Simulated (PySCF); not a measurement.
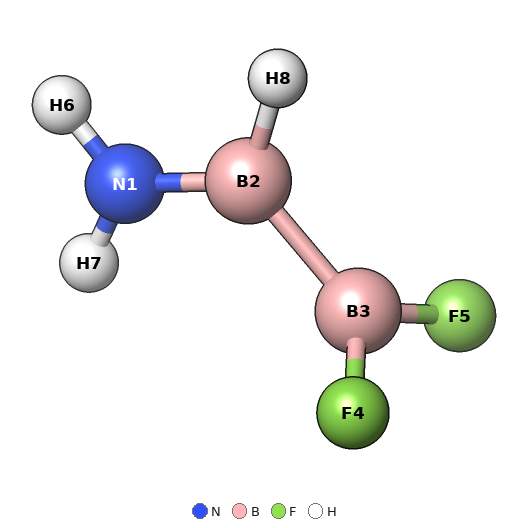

The geometry was computed by an optimisation with PBE0-D3(BJ)/def2-SVP. No frequency run is at hand to confirm it as a minimum. Electric field gradients from the ground-state density, B3LYP/pcJ-0 (PySCF 2.14.0), non-relativistic apart from any core potentials.

Give the largest field-gradient component, the quadrupole coupling constant and the asymmetry for 14N at N1 (Q = 20.44 mb), 11B at B2 (Q = 40.59 mb), 11B at B3 (Q = 40.59 mb).

```csv
atom,V_zz (a.u.),e²qQ/h (MHz),η
N1,−0.701,−3.37,0.59
B2,0.403,3.85,0.26
B3,−0.338,−3.22,0.98
```

Time and hardware: the B3LYP/pcJ-0 indirect spin-spin coupling run behind this (8 atoms in its input) took 5 s of wall time on one thread of Arm Neoverse V2, with a peak memory of 0.46 GiB. The host was shared with other jobs.
